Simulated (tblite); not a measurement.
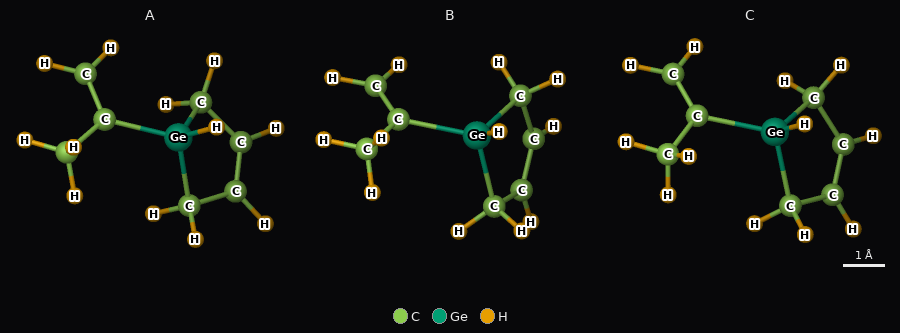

3 geometries from one relaxation of C7H12Ge, in shuffled order. Style: ball-and-stick. Shown at a tilt.

Computed with GFN2-xTB geometry optimisation, gas phase in tblite 0.8.0. 

Order the frames from highest to lowest energy.

A, C, B. They are steps 0, 63, 141, at +18.3 kcal/mol, +0.41 kcal/mol relative to the last. The energy falls by 18.3 kcal/mol in 141 geometry steps. The largest move after the best rigid fit is that of an H atom, 1.46 Å. By element the largest moves are H 1.46 Å, C 0.64 Å, Ge 0.09 Å. Near-neighbour distances that change, for instance: C–Ge 1.893 → 1.978 Å, C–Ge 1.933 → 1.995 Å, C–H 1.140 → 1.082 Å, C–C 1.272 → 1.323 Å. Bond angles that change, for instance: C–Ge–C 106.8° → 116.6°, C–Ge–H 117.0° → 108.6°, C–C–Ge 123.6° → 115.6°. Among other motions, torsion angles change about C–Ge by about 45°, C–Ge by about 45°, C–C by about 40°. The run took 2.2 s on 1 thread of Intel(R) Xeon(R) Processor, with other jobs on the host.
